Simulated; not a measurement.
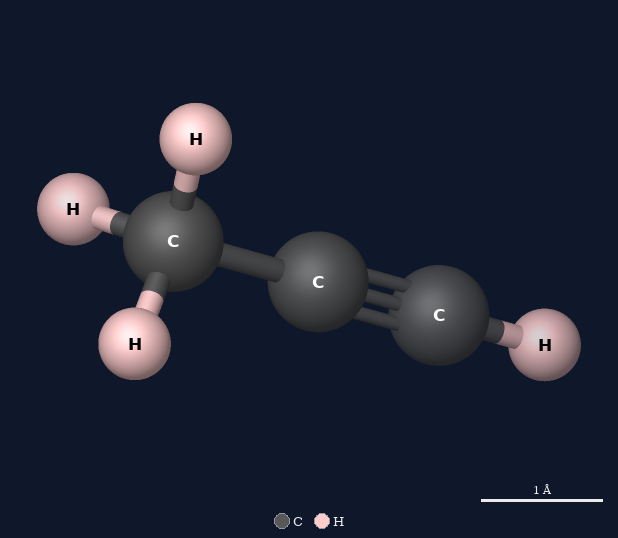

Charge 0, singlet. Geometry: a fixed input geometry, not necessarily a minimum. Basis: pcseg-2. Computed at fixed atoms with the program. R, U and RO name restricted, unrestricted and restricted open-shell orbitals; core potentials come with def2 and Stuttgart sets past Kr, some runs use density fitting (about 1 meV), and each entry rests on the lowest determinant that the runs found.

```xyz
7
charge 0, multiplicity 1
C     0.0000    0.0000    0.2149
C     0.0000    0.0000    1.4331
C     0.0000    0.0000   -1.2465
H     0.0000    0.0000    2.4989
H     0.0000    1.0211   -1.6362
H     0.8843   -0.5106   -1.6362
H    -0.8843   -0.5106   -1.6362
```

Give total energies (hartree) for R-PBE; R-PBE0; U-PBE.

```tsv
method	energy (Eh)
R-PBE	-116.5368
U-PBE	-116.5368
R-PBE0	-116.5466
```
